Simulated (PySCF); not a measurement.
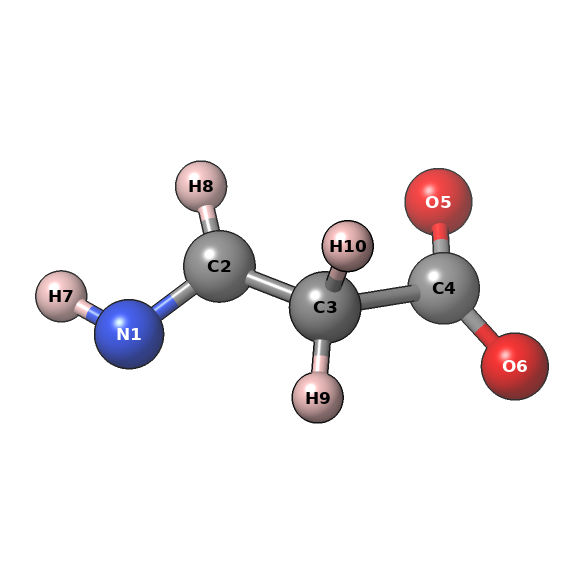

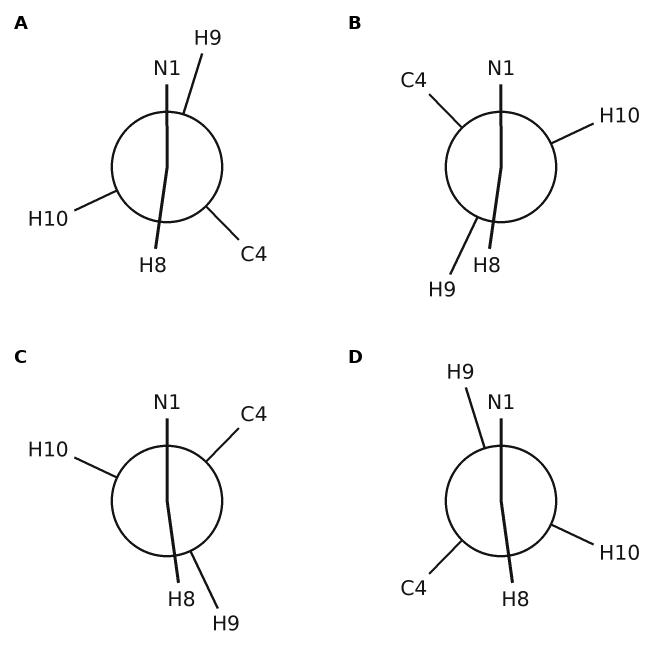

Distant atoms are faded towards the background colour. Bonds that would overlap in a projection are set slightly apart. The species has charge −1 and is a spin singlet. Geometry: a frame of a GFN2-xTB molecular-dynamics simulation, not a minimum.

Which Newman projection shows the view along C2–C3, with C2 in front?

A. The torsion angle N1–C2–C3–C4 is 135°, anticlinal.

The PBE0/pcSseg-1 NMR shielding run behind this (10 atoms in its input) took 32 s of wall time on one thread (processor not recorded).
